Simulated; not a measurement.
Single-point calculation of Bi2Pt3S2

Bi2Pt3S2 (14 atoms in the cell), computed with DFT with r2SCAN, PAW plane waves, no spin polarisation.

The structure is a generated one, with these elements put on the sites of a known structure type; it need not be a known phase. Figures and captions count atoms from 1; the log counts them from 0 in places.

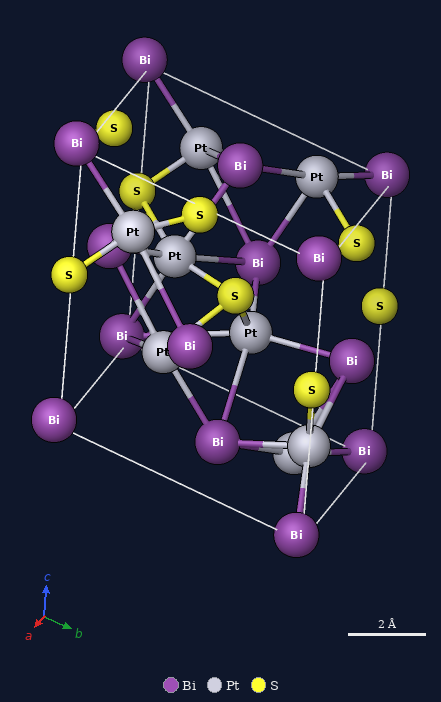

Figure 1. The input geometry (ball-and-stick view of the cell of the calculation, seen slightly off an axis).

**Results in brief**

```tsv
quantity	value
outcome	converged
space group (tolerance 0.01 Å)	P1 (1)
electrons treated	192
free energy	−128487.8253 eV
Fermi energy	14.098 eV
pressure	14.44 GPa
largest force (length of the vector)	11.893 eV/Å
hardware	1 thread of Arm Neoverse V1, 24 GiB of memory available, shared host
wall time	3.5 min
peak memory	1.2 GiB
```

Spin–orbit coupling is left out, which matters for Bi and Pt.

**The input**
```yaml
crystal:
  lattice:
    - [-4.13142444, 4.16828756, 4.19602404]
    - [4.1619935, -4.16454975, 4.22285627]
    - [4.1660631, 4.19918939, -4.19228721]
  atoms:
    - { symbol: Bi, position: [0.50808, 0.020652, 0.512798] }
    - { symbol: Bi, position: [0.975126, 0.969915, 0.004085] }
    - { symbol: Bi, position: [0.000545, 0.492326, 0.495181] }
    - { symbol: Bi, position: [0.495831, 0.510288, 0.004024] }
    - { symbol: Pt, position: [0.254722, 0.548741, 0.342279] }
    - { symbol: Pt, position: [0.735474, 0.933073, 0.23744] }
    - { symbol: Pt, position: [0.296819, 0.2316, 0.499302] }
    - { symbol: Pt, position: [0.20386, 0.747418, 0.973859] }
    - { symbol: Pt, position: [0.534911, 0.275452, 0.243211] }
    - { symbol: Pt, position: [0.978663, 0.224039, 0.791703] }
    - { symbol: S, position: [0.948024, 0.475564, 0.948197] }
    - { symbol: S, position: [0.999843, 0.989657, 0.544761] }
    - { symbol: S, position: [0.527021, 0.541418, 0.55531] }
    - { symbol: S, position: [0.468006, 0.991452, 0.914238] }
kpoints:
  mp_grid: { grid: [3, 3, 3], shift: [0.5, 0.0, 0.5] }
magnetization:
  spin_polarized: false
scf:
  occupations: { method: fermi_dirac, width: 0.026 }
  lower_state_search: "off"
  max_iter: 200
hamiltonian:
  pseudopotentials: { kind: paw }
  xc: r2scan
basis:
  ecutwfc: 500
  fft_grid_basis: typed
output:
  forces: true
  stress: true
  eigenvalues: true
  populations: true
  elf: true
  write_potential: true
  volumetric_format: npy
  dos:
    e_range: [-12, 8]
    de: 0.05
    projected: { site_lists: { Bi: [Bi], Pt: [Pt], S: [S] } }
  write_density: true
checkpoint:
  read: saved_state
```

Command:
```bash
dft run input.yaml --threads 1 --pin off --max-ram 2560MiB --backend cpu --events-out ev --progress --plain --runs-dir out
```

**Output**
```
Engine: dft, aarch64-unknown-linux-gnu
Pseudopotentials: kind: paw
Pseudopotential: Bi, paw, valence charge 15, recommended cutoff 500 eV (meta_gga), Bi.paw
Pseudopotential: Pt, paw, valence charge 18, recommended cutoff 500 eV (meta_gga), Pt.paw
Pseudopotential: S, paw, valence charge 6, recommended cutoff 500 eV (meta_gga), S.paw
Functional definition: r2SCAN
  parameter k0 = 0.174
  parameter k1 = 0.065
  parameter a1 = 4.9479
  exchange = r2scan_x(k0 = k0, k1 = k1, a1 = a1)
  correlation = r2scan_c
Crystal: 14 atoms, lattice volume = 293.325 Å³
Basis set: ecut = 500 eV, 7463 PW (Γ), exchange–correlation on 216×216×216 points (64 copies of the dense FFT grid, shifted against one another)
Bands: 116, of which v1, the nominal top of the filled ones, is band 96 counted from 1 (95 counted from 0)
Symmetry: 1 space group operations
Space group: P1 (ITA 1), of the structure as read, at distance tolerance 6.6e-5 Å
k-points: 14 of 27 (time reversal used)
Non-local potential: Bi, projectors of the file, l = 0: 2, l = 1: 2, l = 2: 2, l = 3: 2
Non-local potential: Pt, projectors of the file, l = 0: 3, l = 1: 2, l = 2: 2, l = 3: 1
Non-local potential: S, projectors of the file, l = 0: 2, l = 1: 2, l = 2: 2
PAW form: soft (Blöchl's): semilocal exchange-correlation on the pseudo side does not see the compensation charge
PAW frozen core: Bi, regenerated for the run's functional (the file was generated under x = pbe(κ = 0.804, μ = 0.2195149727645171), c = pbe(β = 0.06672455060314922))
PAW frozen core: Pt, regenerated for the run's functional (the file was generated under x = pbe(κ = 0.804, μ = 0.2195149727645171), c = pbe(β = 0.06672455060314922))
PAW frozen core: S, regenerated for the run's functional (the file was generated under x = pbe(κ = 0.804, μ = 0.2195149727645171), c = pbe(β = 0.06672455060314922))
PAW one-centre angular grid: Bi, 590 points (default); XC on 160 Gauss nodes
PAW one-centre angular grid: Pt, 590 points (default); XC on 160 Gauss nodes
PAW one-centre angular grid: S, 302 points (default); XC on 160 Gauss nodes
Initial density: read from a saved state, or passed on in memory by an earlier SCF of this step, an earlier step, the calling program or the single point that the run made first
Initial wavefunctions: pseudopotential atomic-orbital guess
Functional: x = r2scan, c = r2scan; τ floored in thin density (d = 2e-4 eV/Å³)
iter 1 solved again at ethr=8.24e-7 eV; its pass at ethr=3.10e-3 eV (dr2=1.58e-3 eV) is discarded
SCF iter   1: F=-128487.824198 eV  HF=-128487.806249 eV  |F-HF|=1.79e-2  |Δ(HF+E_count)|=         —  Δρ=1.15e-3  dr2=1.45e-3  dr2_τ=2.05e-3  ethr=8.24e-7  ⟨swp⟩=3.0  Hψ=10728  notcnv=0
preconditioner: auto → Kerker (q_TF=auto, 2.542 Å⁻¹)  [metal: Δε(μ)=0.029 eV  Ē_g=14.322 eV  σ=0.026 eV  W_gap=0.27  n_scr=78 (ndim 8)  ℏωp=26.0 eV  f_vac=0.009  D(μ)=5.94/eV (n_scr^D=42)]
SCF iter   2: F=-128487.825234 eV  HF=-128487.824001 eV  |F-HF|=1.23e-3  |Δ(HF+E_count)|=   1.78e-2  Δρ=6.17e-4  dr2=4.78e-4  dr2_τ=2.43e-4  ethr=7.54e-7  ⟨swp⟩=2.0  Hψ=2968  notcnv=0
SCF iter   3: F=-128487.825420 eV  HF=-128487.825421 eV  |F-HF|=5.37e-7  |Δ(HF+E_count)|=   1.42e-3  Δρ=1.32e-4  dr2=9.43e-5  dr2_τ=1.06e-5  ethr=2.49e-7  ⟨swp⟩=2.0  Hψ=2411  notcnv=0
SCF iter   4: F=-128487.825247 eV  HF=-128487.825243 eV  |F-HF|=4.06e-6  |Δ(HF+E_count)|=   1.78e-4  Δρ=6.39e-5  dr2=1.58e-5  dr2_τ=2.68e-6  ethr=4.91e-8  ⟨swp⟩=2.0  Hψ=2298  notcnv=0
SCF iter   5: F=-128487.825252 eV  HF=-128487.825252 eV  |F-HF|=4.52e-7  |Δ(HF+E_count)|=   9.33e-6  Δρ=2.48e-5  dr2=3.06e-6  dr2_τ=4.30e-7  ethr=8.22e-9  ⟨swp⟩=2.0  Hψ=2711  notcnv=0
SCF iter   6: F=-128487.825253 eV  HF=-128487.825253 eV  |F-HF|=1.69e-7  |Δ(HF+E_count)|=   9.91e-7  Δρ=8.68e-6  dr2=4.43e-7  dr2_τ=4.20e-8  ethr=1.60e-9  ⟨swp⟩=2.0  Hψ=2298  notcnv=0
SCF iter   7: F=-128487.825253 eV  HF=-128487.825253 eV  |F-HF|=5.66e-8  |Δ(HF+E_count)|=   3.84e-8  Δρ=4.59e-6  dr2=1.21e-7  dr2_τ=1.42e-8  ethr=5.21e-11  ⟨swp⟩=9.1  Hψ=10685  notcnv=0
SCF iter   8: F=-128487.825253 eV  HF=-128487.825253 eV  |F-HF|=9.31e-10  |Δ(HF+E_count)|=  2.76e-10  Δρ=1.42e-6  dr2=1.13e-8  dr2_τ=7.15e-10  ethr=5.21e-11  ⟨swp⟩=8.0  Hψ=9686  notcnv=0
SCF 1 converged in 8 iterations: F = -128487.825253 eV  dr2 = 1.13e-8
  greatest PAW one-centre occupation: 1.000 electrons in one spin orbital (limit 2), on the Pt atom at site 9 (counted from 0), in its partial waves of l = 0
```

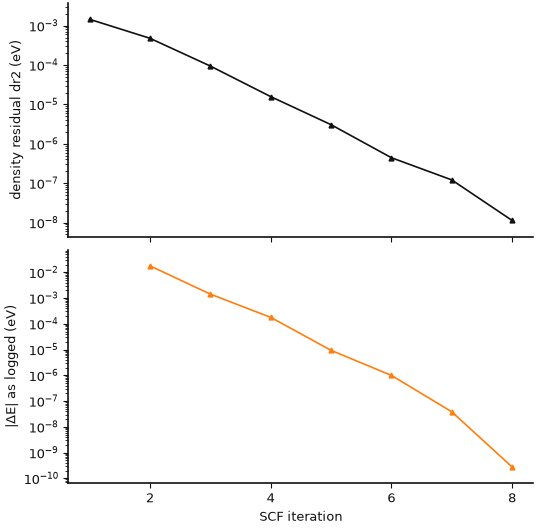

Figure 2. Convergence of the self-consistent field: density residual dr2 and size of the energy change against the SCF iteration. The residual falls at every step.

```
SCF converged after 8 iterations
Free energy (F): -128487.825253 eV
Harris-Foulkes:  -128487.825253 eV  (|F-HF|=9.31e-10)
Internal energy: -128487.812487 eV  (E = F + TS)
E sigma→0 (E₀):  -128487.818870 eV
Entropy (-TS):   -0.012766 eV (-0.912 meV/atom)
Fermi energy:    14.098200 eV
--- Per-component energies (eV) ---
  E_band       = -2027.307752
  E_kinetic    = 5502.399421
  E_local      = -21043.241813  (includes V_loc(G=0)·N_el)
  E_nonlocal   = 3580.818483
  E_hartree    = 7896.895460
  E_xc         = -2442.805693
  E_vxc        = -3048.065306  (∫ρ·V_xc dr)
  E_paw        = -102081.890162  (= ΣΔE_a)
  E_vpaw       = -3005.628604  (= ΣTr[D̂ρ^β])
  E_aug_tail   = -0.000179  (compensation charges beyond the density's cutoff)
  E_vtau       = 192.626074  (kinetic-family band-sum trace: ∫τ·v_τ [+ j·A + Jᵃ·Aᵃ] dr)
  E_ewald      = -19901.662160
  E_core_change = 1.674155  (= ΣΔE_core)
  E_smearing   = -0.012766  (= −TS)
  E_closure    = -0.000000  (closes the sum)
  Σ components = -128487.825253   (vs F -128487.825253, Δ=0.00e0)
--- Forces (eV/Å), atoms counted from 1 ---
  atom   1  Bi    -2.14498985     1.24733543    -0.78488544
  atom   2  Bi     0.66921537     0.06938875    -0.05276125
  atom   3  Bi     1.99186658    -0.83345085    -2.29286197
  atom   4  Bi    -1.34547988     0.21782586    -1.39142314
  atom   5  Pt    -1.75782778    -4.19359771     2.39614846
  atom   6  Pt     1.17587404    -2.17465630     1.60118785
  atom   7  Pt     1.66126124    -1.33640291    -3.65558007
  atom   8  Pt    -0.76905656    -0.06699629     2.89507322
  atom   9  Pt     0.42539666    -0.26287537     0.46266067
  atom  10  Pt    -5.74435882     2.74087582    -1.23565144
  atom  11  S     11.68379956    -1.34351663    -1.77025510
  atom  12  S     -5.79568427     1.32568808     0.54613522
  atom  13  S     -0.61253909     3.10411565     3.57323988
  atom  14  S      0.56252305     1.50626112    -0.29101521
  max |Σ_I F_I| component: 1.17e-5 eV/Å
--- Stress (GPa, compression-positive) ---
       22.440685      -5.929989       1.493911
       -5.929989       7.920232       0.356200
        1.493911       0.356200      12.953307
  P = ⅓ Tr σ = 14.4381 GPa (144.381 kbar)
--- Band table (eV; the first three rows and the last of 14) ---
  k-point 0: bands = ["-87.3030", "-87.0176", "-86.8637", "-86.8075", "-86.7895", "-86.4687", "-41.6557", "-40.9745", "-40.8451", "-40.7910", "-40.7684", "-40.7515", "-40.6951", "-40.6643", "-40.5566", "-40.4950", "-40.4240", "-40.4190", "-40.3350", "-40.3242", "-40.3195", "-40.2966", "-40.0465", "-40.0041", "-10.1439", "-10.1421", "-10.1162", "-10.1038", "-10.0922", "-10.0848", "-10.0828", "-10.0719", "-10.0692", "-10.0673", "-10.0557", "-10.0483", "-10.0450", "-10.0360", "-10.0319", "-10.0229", "-10.0146", "-10.0018", "-9.9922", "-9.9643", "-2.2203", "-1.6433", "-0.8018", "-0.1167", "1.6741", "2.1117", "2.1739", "2.3251", "5.5740", "6.0769", "6.4308", "6.7260", "6.8117", "7.0563", "7.5040", "7.7902", "7.9934", "8.3067", "8.4504", "8.6398", "8.7172", "8.8880", "9.0540", "9.1119", "9.3292", "9.4656", "9.5560", "9.6762", "9.7993", "9.8928", "9.9905", "10.1634", "10.2544", "10.3417", "10.5192", "10.7090", "10.8115", "10.8975", "11.0095", "11.1091", "11.2965", "11.4678", "11.6110", "11.7723", "11.9486", "12.2211", "12.3644", "12.6322", "12.7764", "13.3654", "13.7034", "14.0491", "14.6477", "14.9719", "15.2761", "15.4325", "15.7720", "15.9562", "16.2224", "16.4865", "16.6057", "17.0480", "17.6633", "17.9497", "18.0619", "18.7289", "19.1594", "19.7070", "19.8274", "20.2495", "20.5736", "20.8195"]
  k-point 1: bands = ["-87.3030", "-87.0176", "-86.8637", "-86.8075", "-86.7895", "-86.4687", "-41.6557", "-40.9745", "-40.8451", "-40.7910", "-40.7684", "-40.7515", "-40.6951", "-40.6643", "-40.5566", "-40.4950", "-40.4240", "-40.4190", "-40.3350", "-40.3242", "-40.3195", "-40.2966", "-40.0465", "-40.0041", "-10.1434", "-10.1422", "-10.1161", "-10.1006", "-10.0921", "-10.0842", "-10.0830", "-10.0727", "-10.0701", "-10.0683", "-10.0552", "-10.0487", "-10.0445", "-10.0355", "-10.0326", "-10.0186", "-10.0165", "-10.0019", "-9.9959", "-9.9647", "-2.1232", "-1.7213", "-0.8142", "-0.1414", "1.6538", "2.0401", "2.1385", "2.3046", "5.6107", "6.2655", "6.5088", "6.8430", "7.0044", "7.2096", "7.5635", "7.7107", "8.0053", "8.2485", "8.4490", "8.6096", "8.6868", "8.8379", "8.9794", "9.1542", "9.3322", "9.4205", "9.5397", "9.5935", "9.7417", "9.8709", "10.0077", "10.2114", "10.2985", "10.4247", "10.5443", "10.5915", "10.7036", "10.8917", "10.9644", "11.2278", "11.2726", "11.4897", "11.6334", "11.8523", "12.0051", "12.1271", "12.2235", "12.5830", "13.0467", "13.2096", "13.3625", "13.6909", "14.1047", "14.7071", "14.9903", "15.2526", "15.6605", "15.9532", "16.0972", "16.5418", "16.6708", "17.0474", "17.9994", "18.5449", "18.7550", "19.3230", "19.7852", "20.0742", "20.2868", "20.4874", "20.6554", "20.9422"]
  k-point 2: bands = ["-87.3030", "-87.0176", "-86.8637", "-86.8075", "-86.7895", "-86.4687", "-41.6557", "-40.9745", "-40.8451", "-40.7912", "-40.7680", "-40.7518", "-40.6952", "-40.6642", "-40.5566", "-40.4950", "-40.4240", "-40.4190", "-40.3350", "-40.3242", "-40.3195", "-40.2966", "-40.0465", "-40.0041", "-10.1441", "-10.1422", "-10.1168", "-10.1039", "-10.0924", "-10.0856", "-10.0833", "-10.0717", "-10.0702", "-10.0681", "-10.0562", "-10.0484", "-10.0447", "-10.0354", "-10.0309", "-10.0231", "-10.0139", "-10.0007", "-9.9915", "-9.9642", "-2.2920", "-1.5946", "-0.7591", "-0.1323", "1.6899", "2.1576", "2.2249", "2.3792", "5.4903", "5.9504", "6.2907", "6.5979", "6.6945", "7.0108", "7.5434", "7.7538", "8.0431", "8.3390", "8.4989", "8.6456", "8.7420", "8.9506", "9.1223", "9.1845", "9.3053", "9.3914", "9.4719", "9.6725", "9.7715", "9.8974", "9.9655", "10.2230", "10.2868", "10.3424", "10.4651", "10.6210", "10.8535", "10.9707", "11.1521", "11.1949", "11.2558", "11.5015", "11.5703", "11.6740", "11.8151", "11.9542", "12.3829", "12.5227", "13.0938", "13.5509", "14.2874", "14.6746", "14.8165", "15.0054", "15.3435", "15.7914", "16.0433", "16.2762", "16.3470", "16.4911", "16.5901", "16.9307", "17.3909", "17.6045", "17.8367", "17.9664", "18.5698", "18.8808", "19.2560", "19.7329", "20.0599", "20.6747"]
  k-point 13: bands = ["-87.3030", "-87.0176", "-86.8637", "-86.8075", "-86.7895", "-86.4687", "-41.6557", "-40.9745", "-40.8452", "-40.7910", "-40.7684", "-40.7515", "-40.6951", "-40.6642", "-40.5567", "-40.4950", "-40.4240", "-40.4190", "-40.3349", "-40.3243", "-40.3195", "-40.2966", "-40.0465", "-40.0041", "-10.1435", "-10.1422", "-10.1161", "-10.1034", "-10.0912", "-10.0844", "-10.0820", "-10.0728", "-10.0692", "-10.0676", "-10.0558", "-10.0483", "-10.0450", "-10.0364", "-10.0323", "-10.0218", "-10.0153", "-10.0023", "-9.9930", "-9.9643", "-2.1095", "-1.7075", "-0.8706", "-0.0540", "1.7592", "1.8669", "2.0052", "2.3621", "5.6356", "6.2633", "6.5362", "6.7232", "6.9229", "7.1707", "7.6624", "7.7757", "7.9439", "8.2074", "8.3259", "8.5106", "8.6892", "8.9494", "9.1072", "9.2236", "9.3738", "9.4260", "9.5904", "9.7350", "9.8501", "10.0168", "10.1261", "10.3290", "10.3866", "10.4784", "10.5587", "10.6562", "10.7634", "10.8454", "10.9983", "11.1334", "11.3108", "11.4709", "11.6158", "11.8722", "11.9436", "12.1454", "12.2809", "12.5770", "12.7315", "13.0315", "13.3062", "13.6939", "14.0511", "14.7164", "15.0901", "15.2983", "15.5309", "15.6518", "16.0033", "16.1328", "16.5189", "16.8746", "17.6115", "17.9741", "18.4909", "19.4469", "19.7187", "20.3515", "20.6243", "20.8813", "21.0150", "21.3225"]
--- Löwdin populations: 14 sites ---
  site symbol       q [e]
     0     Bi     14.7733
     1     Bi     14.7563
     2     Bi     14.7648
     3     Bi     14.8050
     4     Pt     17.7831
     5     Pt     17.7714
     6     Pt     17.7536
     7     Pt     17.7738
     8     Pt     17.8002
     9     Pt     17.7720
    10      S      6.1541
    11      S      6.2303
    12      S      6.1416
    13      S      6.4247
  spilling = 0.006750 (of n_electrons = 192.000000)
```

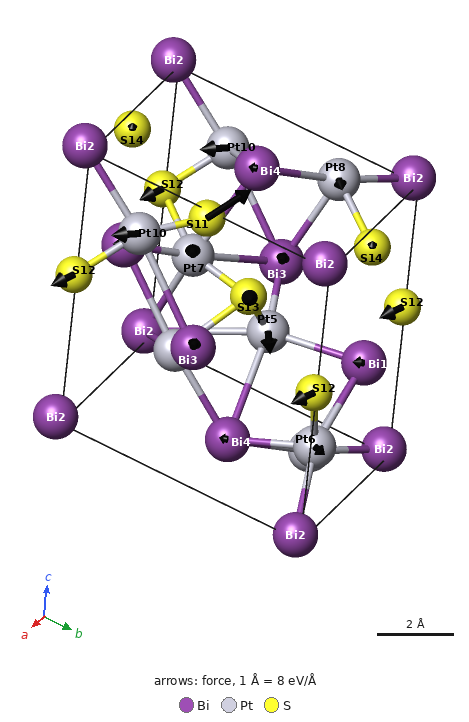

Figure 3. Forces on the atoms as black arrows (ball-and-stick view of the cell of the calculation, seen slightly off an axis; atoms are numbered from 1 in the order of the input); the smallest are left out. The largest act on S11 (11.89 eV/Å); Pt10 (6.48 eV/Å); S12 (5.97 eV/Å); Pt5 (5.14 eV/Å), among others. The geometry is not a stationary point of this energy.

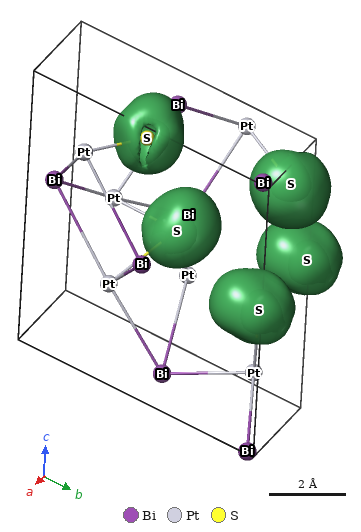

Figure 4. Isosurface of the electron localisation function at 0.7 (green), seen slightly off an axis. Core shells and regions of very low density are left out. Sticks mark near contacts. The outline is the cell set on symmetry axes. Profiles from the grid: Pt–S (1.92 Å): the ELF is about 0.45 at the midpoint. Bi–Pt (2.43 Å): the ELF is about 0.35 at the midpoint (no localised pair between them). In a PAW calculation such maps are meaningful between the atoms, not at the nuclei.

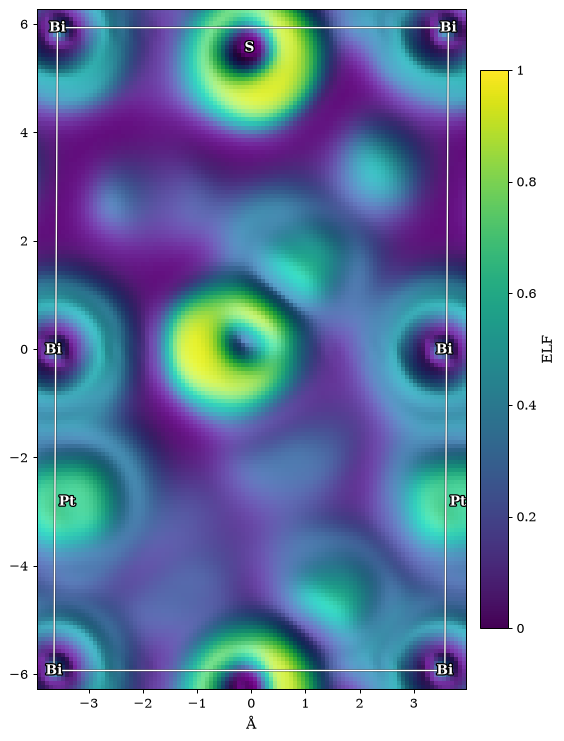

Figure 5. ELF on the (011) plane of the conventional cell. The plane passes through Bi, Pt and S nuclei. The strong features right at Pt lie inside the PAW spheres (semicore, d or f shells) and say nothing about bonding.
